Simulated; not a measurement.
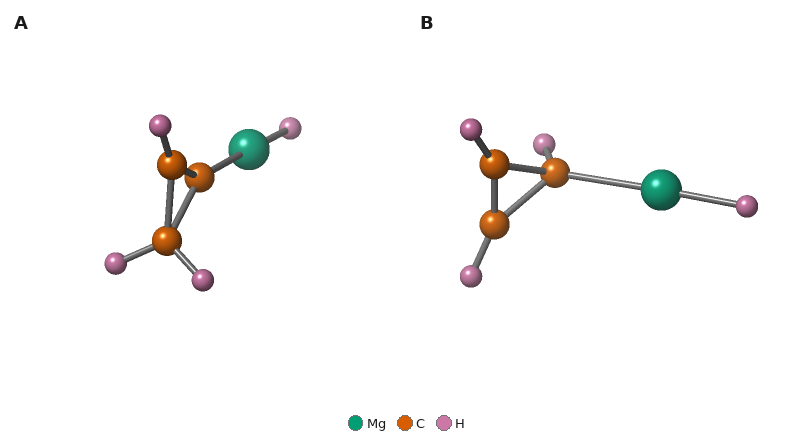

2 stationary structures of one formula. Geometries: PBE0-D4/def2-TZVP. Electronic energies: B3LYP-D4/def2-TZVPP, without zero-point energy. No frequency run is at hand to confirm each as a minimum. Each is one conformer, not always the lowest.

Rank them by energy, lowest first.

A is lowest (Cs); B lies 0.819 eV above it (Cs).

Give E(B) − E(A) in eV at these levels too: B3LYP-D4/def2-TZVPP; PBE0-D4/def2-TZVPP; ωB97M-V/def2-TZVPP; r2SCAN-D4/def2-TZVPP; PBE0-D4/def2-TZVP; RHF-CCSD(T) (frozen core)/def2-TZVPP; PBE-D4/def2-TZVPP.

```json
{"level": "B3LYP-D4/def2-TZVPP", "E(B) − E(A) (eV)": "+0.819"}
{"level": "PBE0-D4/def2-TZVPP", "E(B) − E(A) (eV)": "+0.820"}
{"level": "ωB97M-V/def2-TZVPP", "E(B) − E(A) (eV)": "+0.827"}
{"level": "r2SCAN-D4/def2-TZVPP", "E(B) − E(A) (eV)": "+0.858"}
{"level": "PBE0-D4/def2-TZVP", "E(B) − E(A) (eV)": "+0.821"}
{"level": "RHF-CCSD(T) (frozen core)/def2-TZVPP", "E(B) − E(A) (eV)": "+0.843"}
{"level": "PBE-D4/def2-TZVPP", "E(B) − E(A) (eV)": "+0.771"}
```

Time and hardware: 14 timed runs behind this (inputs of 8 atoms) took 1.9 to 66 s of wall time each (median 4 s), on 2 threads of Arm Neoverse V2. Of these: PBE-D4/def2-TZVPP (2 runs), 1.9 to 2.1 s each; CCSD(T)/def2-TZVPP (2 runs), 64 to 66 s each. Each time covers all that its run computed. The hosts were shared, and the program was a development build.
